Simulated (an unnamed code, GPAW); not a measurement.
# Cl-GeGe-Cl chair bilayer, AA: simulated STM images, part 2 of 3

Wanted: filled- and empty-state images of Cl-GeGe-Cl chair bilayer, AA, with its work function.

GPAW 26.7.0 and the unnamed code; unnamed-code plane waves; layer without images along its normal, relaxation of atoms and in-plane cell, with D3(BJ) dispersion (the session's first sound run).

So far. Step 2 (Relaxation): The relaxation lowered the energy of the cell by 0.299 eV.

### Step 3. The slab's potential

With the geometry fixed, the planar mean of the potential gives the vacuum level on each side.

This step: GPAW, PAW setups; slab in vacuum (GPAW 26.7.0).

The cell differs from the one that the last finished run ended in (c 50.960 → 30.896 Å).

Contents of run.py:

```python
import json
import numpy as np
from ase import Atoms
from ase.dft.stm import STM
from gpaw import GPAW, PW

slab = Atoms(
    ['Cl', 'Ge', 'Ge', 'Cl', 'Cl', 'Ge', 'Ge', 'Cl'],
    positions=[
        [2.07186, 1.19619, 9.00000],
        [2.07186, 1.19619, 11.17837],
        [-0.00000, 2.39238, 11.87148],
        [-0.00000, 2.39238, 14.04942],
        [2.07186, 1.19619, 16.84711],
        [2.07186, 1.19619, 19.02505],
        [-0.00000, 2.39238, 19.71816],
        [-0.00000, 2.39238, 21.89654]],
    cell=[[4.14372, -0.0, -0.0], [-2.07186, 3.58856, 0.0], [-0.0, 0.0, 30.8965]],
    pbc=[True, True, False])

slab.calc = GPAW(mode=PW(400), xc='PBE', kpts={'size': (9, 9, 1), 'gamma': True},
                 occupations={'name': 'fermi-dirac', 'width': 0.05}, nbands='140%',
                 convergence={'density': 1e-05}, maxiter=200,
                 poissonsolver={'dipolelayer': 'xy'},
                 symmetry={'tolerance': 1e-3}, txt='slab.txt')
result = {}
energy = slab.get_potential_energy()
fermi = slab.calc.get_fermi_level()
v = slab.calc.get_electrostatic_potential().mean((0, 1)) - fermi
n = slab.calc.get_pseudo_density().mean((0, 1))
L = slab.cell[2, 2]
z = np.arange(len(v)) * L / len(v)
low, high = slab.positions[:, 2].min(), slab.positions[:, 2].max()
below, above = np.interp([low - 6.8, high + 6.8], z, v)
slopes = [np.interp(x, z, np.gradient(v, z)) for x in (low - 6.8, high + 6.8)]
eps = np.array([[slab.calc.get_eigenvalues(k, s) for k in range(len(slab.calc.get_ibz_k_points()))]
                for s in range(slab.calc.get_number_of_spins())]) - fermi
top, bottom = eps[eps < 0].max(), eps[eps > 0].min()
dipole = slab.get_dipole_moment()[2]
print(f'energy {energy:.4f} eV, Fermi level {fermi:.4f} eV, dipole {dipole:.5f} e A')
print(f'potential 6.8 A off the faces, from the Fermi level: lower {below:.4f} eV, upper {above:.4f} eV')
print(f'slope of the potential there: lower {slopes[0]:.5f}, upper {slopes[1]:.5f} eV/A')
print(f'nearest levels on the mesh: {top:.4f} and {bottom:.4f} eV')
print('magnetic moment', round(slab.get_magnetic_moment(), 3))
result.update(energy=energy, fermi=fermi, dipole=dipole, below=below, above=above, slopes=slopes, edges=[top, bottom],
              z=z.tolist(), v=v.tolist(), n=n.tolist(), positions=slab.positions.tolist(),
              forces=slab.get_forces(apply_constraint=False).tolist(), moments=slab.get_magnetic_moments().tolist())

# Images need the states of the whole zone, up to time reversal
slab.calc = slab.calc.fixed_density(symmetry={'point_group': False}, txt='states.txt',
                                    convergence={'bands': 'CBM+1.3'})
stm = STM(slab)
result['stm'] = []
for bias in [-1.0, 1.0]:
    height = high + 3.5
    current = stm.get_averaged_current(bias, height)
    x, y, h = stm.scan(bias, current)
    i, f = divmod(height / L * stm.ldos.shape[2], 1)
    I = abs((1 - f) * stm.ldos[:, :, int(i)] + f * stm.ldos[:, :, int(i) + 1])
    print(f'bias {bias} V: mean current at 3.5 A {current:.4e}, corrugation {np.ptp(h):.4f} A')
    result['stm'].append(dict(bias=bias, current=current, h=(h - high).tolist(), I=I.tolist()))
json.dump(result, open('result.json', 'w'))
```

Started as:

```
$ OMP_NUM_THREADS=1 OPENBLAS_NUM_THREADS=1 python run.py
```

Output:

```text
energy -29.5803 eV, Fermi level -2.0064 eV, dipole 0.00482 e A
potential 6.8 A off the faces, from the Fermi level: lower 6.0546 eV, upper 6.0434 eV
slope of the potential there: lower -0.00020, upper 0.00020 eV/A
nearest levels on the mesh: -0.1159 and 0.0784 eV
magnetic moment 0.0
bias -1.0 V: mean current at 3.5 A 4.5192e-08, corrugation 0.6631 A
bias 1.0 V: mean current at 3.5 A 2.6526e-08, corrugation 0.3770 A
```

Numbers from this step:

```
dipole along the normal                    : 0.004824 e·Å
levels nearest the Fermi level on the mesh : -0.1159, 0.07839 eV from the Fermi level
upper work function                        : 6.043 eV
lower work function                        : 6.055 eV
corrugation -1                             : 0.6631 Å
corrugation 1                              : 0.3770 Å
```

The electrostatic potential energy of an electron (without an applied field's), less the Fermi level, planar mean oscillates, so the rows of the table below give means over windows of 2 Å about each position, cut where the curve ends. Its maxima inside the range that stand out by 2 % of the span (Å: eV): 9.9: 2.85, 13.1: 2.81, 15.4: 5.56, 17.8: 2.81, 21.0: 2.84. Its minima: 9.0: -7.60, 11.4: -13.5, 14.1: -7.64, 16.8: -7.65, 19.5: -13.5, 21.9: -7.61.

Electrostatic potential energy of an electron (without an applied field's), less the Fermi level, planar mean against z; means over each step:

| z (Å) | electrostatic potential energy of an electron (without an applied field's), less the Fermi level, planar mean (eV) |
| --- | --- |
| 0 | 6.05 |
| 2 | 6.05 |
| 4 | 6.05 |
| 6 | 6.05 |
| 8 | 2.88 |
| 10 | -1.45 |
| 12 | -7.66 |
| 14 | -0.623 |
| 16 | 1.68 |
| 18 | -1.80 |
| 20 | -6.60 |
| 22 | -0.392 |
| 24 | 5.95 |
| 26 | 6.04 |
| 28 | 6.04 |
| 30 | 6.04 |

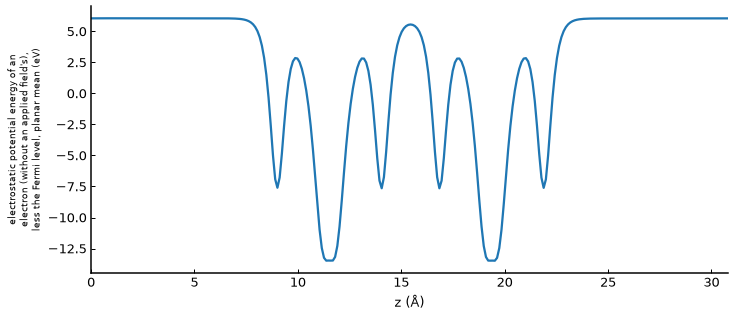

Electrostatic potential energy of an electron (without an applied field's), less the Fermi level, planar mean, plotted against z.

The pseudo valence density, planar mean oscillates, so the rows of the table below give means over windows of 2 Å about each position, cut where the curve ends. Its maxima inside the range that stand out by 2 % of the span (Å: e/Å³): 8.8: 0.318, 9.2: 0.319, 10.7: 0.199, 11.6: 0.312, 12.2: 0.199, 13.7: 0.314, 17.2: 0.314, 18.7: 0.199, 19.3: 0.312, 20.2: 0.199, 21.7: 0.319, 22.1: 0.318. Its minima: 9.0: 0.300, 10.1: 0.113, 11.2: 0.132, 12.0: 0.138, 12.9: 0.110, 15.4: 0.0296, 18.0: 0.110, 18.9: 0.138, 19.7: 0.132, 20.8: 0.113, 21.9: 0.300.

The pseudo valence density, planar mean by z; means over each step:

| z (Å) | pseudo valence density, planar mean (e/Å³) |
| --- | --- |
| 4 | 0 |
| 6 | 2.7e-4 |
| 8 | 0.120 |
| 10 | 0.196 |
| 12 | 0.181 |
| 14 | 0.233 |
| 16 | 0.154 |
| 18 | 0.184 |
| 20 | 0.178 |
| 22 | 0.227 |
| 24 | 0.00650 |
| 26 | 5.8e-6 |

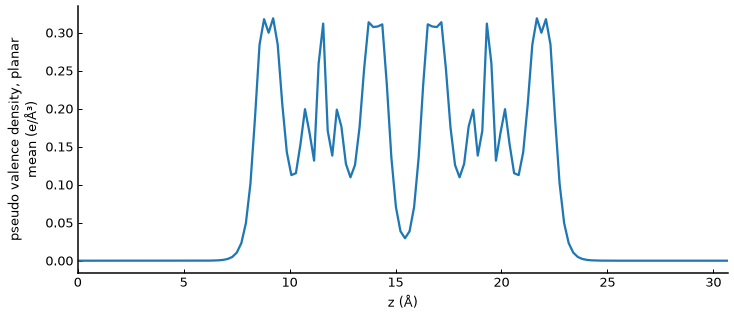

Pseudo valence density, planar mean against z.

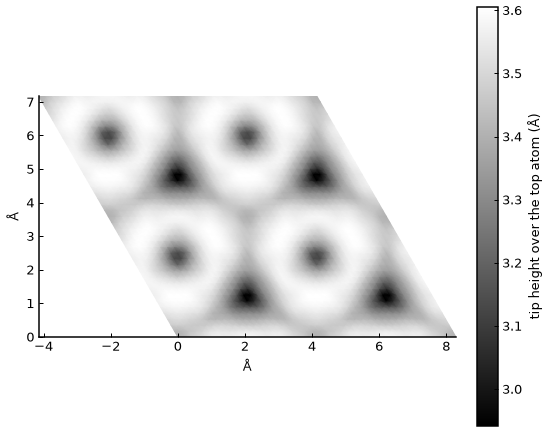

Tip height over the top atom over a1 and a2. Sample bias -1 V, constant current at the mean current 3.5 Å over the top atom. The cell is repeated, with its origin at the lower left corner.

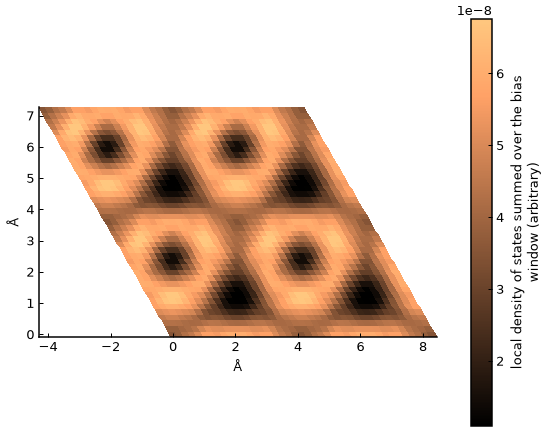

Local density of states summed over the bias window over a1 and a2. Sample bias -1 V, constant height 3.5 Å over the top atom. The cell is repeated, with its origin at the lower left corner.

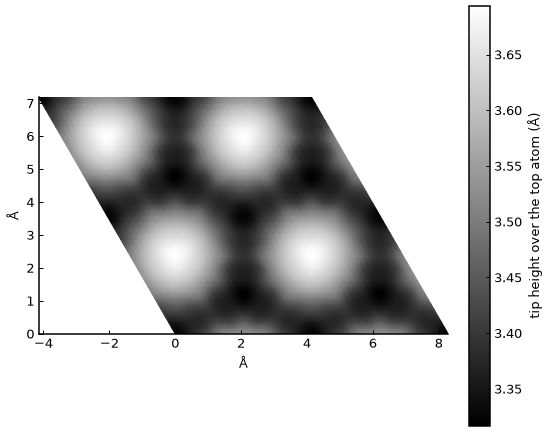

Tip height over the top atom over a1 and a2. Sample bias 1 V, constant current at the mean current 3.5 Å over the top atom. The cell is repeated, with its origin at the lower left corner.

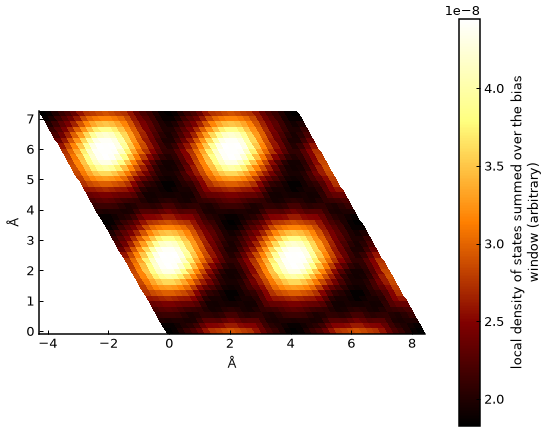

Local density of states summed over the bias window over a1 and a2. Sample bias 1 V, constant height 3.5 Å over the top atom. The cell is repeated, with its origin at the lower left corner.

Force by atom:

| atom | x (eV/Å) | y (eV/Å) | z (eV/Å) | size |
| --- | --- | --- | --- | --- |
| Cl1 | 0.000 | 0.000 | -0.146 | 0.146 |
| Ge2 | 0.000 | 0.000 | 0.049 | 0.049 |
| Ge3 | 0.000 | 0.000 | -0.081 | 0.081 |
| Cl4 | 0.000 | 0.000 | 0.093 | 0.093 |
| Cl5 | 0.000 | 0.000 | -0.093 | 0.093 |
| Ge6 | 0.000 | 0.000 | 0.081 | 0.081 |
| Ge7 | 0.000 | 0.000 | -0.049 | 0.049 |
| Cl8 | 0.000 | 0.000 | 0.146 | 0.146 |

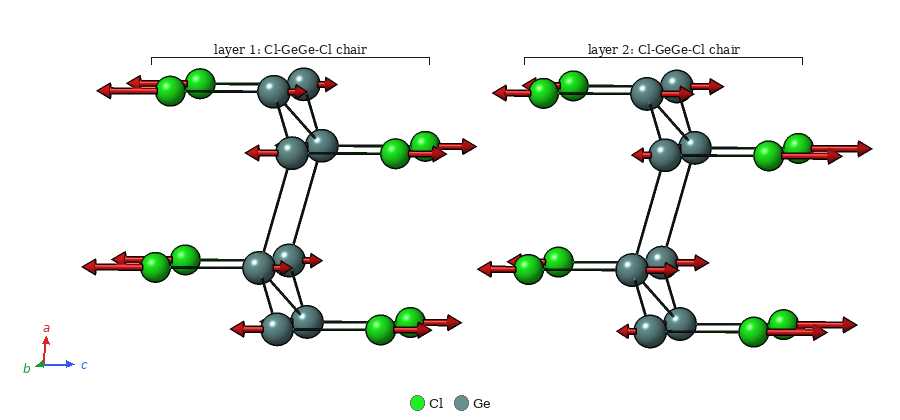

Force as arrows, the longest 0.146 eV/Å. 2×2×1 cells are drawn.

The potential is flat to 2.0e-4 eV/Å where it is read, so the vacuum is wide enough. The geometry is the other program's minimum (found with a dispersion term); here the largest force on a free atom is 0.15 eV/Å.

(Continued in part 3 of 3.)

[Logs are printed without paths, hosts, clocks, repeated set-up lines and the standing remarks that a program may print on its own settings, such as how far it seeks lower states.]

[Hosts, paths, dates, database ids (printed as entryN), source tags and the programs' standing remarks are cut or masked in the printed files.]
